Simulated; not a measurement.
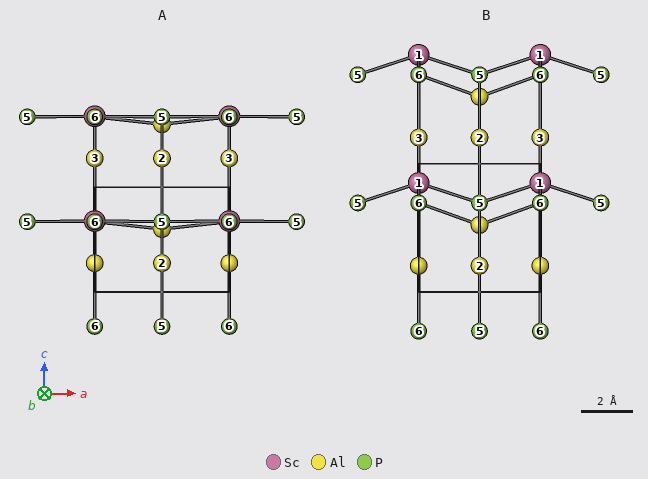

Two geometries of crystalline ScAl₃P₂ (a generated structure, set up in P4mm) (coarse preliminary run), drawn at one scale. One is the start of a relaxation, the other its converged end. A ball-and-stick model of the cell of the calculation, repeated 1 × 1 × 2 with one cell outlined, seen along the b axis.

These are results of an electronic-structure code, DFT PBE, scalar-relativistic, plane waves, PAW, not measurements. (plane-wave cutoff 420 eV; k-point mesh 4 × 4 × 4; occupations gaussian; smearing width 0.1 eV; no spin polarisation; cell and atoms relaxed; force threshold 0.04 eV/Å; at most 70 steps)

> Which one is relaxed?

Structure B is the relaxed one. After 11 accepted moves (13 points after the start) the energy has fallen by 1918 meV per atom. Largest force component: 25 eV/Å at the start, 0.0024 eV/Å at the end. Pressure: 30.25 GPa at the start and 0.02 GPa at the end. The SCF was repeated twice at an unchanged geometry on a basis and grid sized afresh for the cell, which shifted the energy by 5.9 meV per atom at most. The largest move relative to the cell is that of the Sc atom, 0.88 Å along +c. Largest moves by element: Sc 0.88 Å, Al 0.40 Å, P 0.12 Å. Cell: a = b 5.358 → 4.842 Å (−9.6 %), c 4.170 → 5.102 Å (+22.4 %). Volume −0.1 %. Among the contacts that change: Al–P 1.650 → 2.499 Å, P–Sc 2.679 → 2.548 Å, Al–P 2.695 → 2.575 Å, Al–P 2.520 → 2.604 Å. Among the angles between lasting bonds that change: P–Sc–P 179.0° → 143.7°, Sc–P–Sc 179.0° → 143.7°, Al–P–Al 167.4° → 140.2°. The space group stays P4mm (No. 99).

Limits of the set-up: the k-point mesh is coarse for a cell with partly filled bands.

Cost: the PBE cell relaxation behind this (6 atoms in its input) needed 1.9 min of wall time on one thread of AMD EPYC (Zen 3), with a peak memory of 0.39 GiB. Launch command: `dft run input.yaml --threads 1 --pin off --max-ram 2560MiB --backend cpu --events-out ev --progress --plain --runs-dir out`. The host was shared with other jobs. The program was a development build.
